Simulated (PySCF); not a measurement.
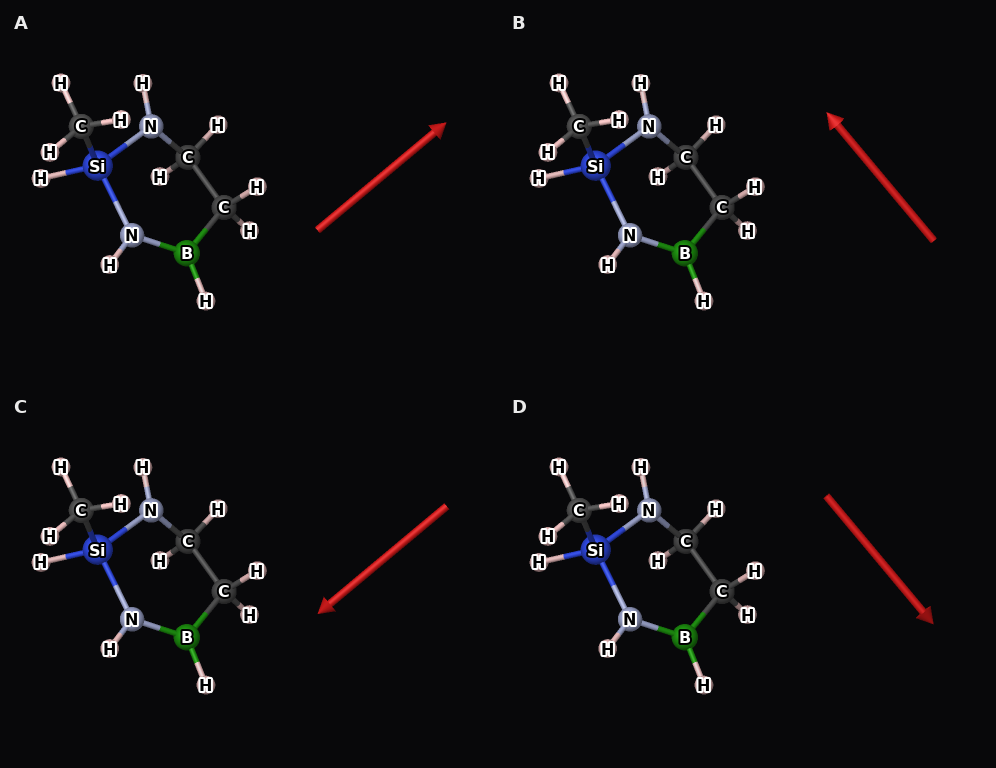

The same molecule four times, each with an arrow. The computed structure is the end point of a GFN2-xTB optimisation. No frequency run is at hand to confirm it as a minimum. Level of theory: B3LYP/def2-SVPD, gas phase (PySCF 2.14.0).

Question: Which arrow points along the dipole moment, from the negative to the positive end?

Answer: B. The dipole moment is 1.32 D.

The geometry is semi-empirical. Around B, Si such bond lengths and angles can be off by a tenth of an ångström or more and by several degrees, and values that hang on the shape move with them.

Time and hardware: the TDDFT B3LYP/def2-SVPD run behind this (18 atoms in its input) took 83 s on one thread of Arm Neoverse N1, with a peak memory of 0.88 GiB. The host was shared with other jobs.
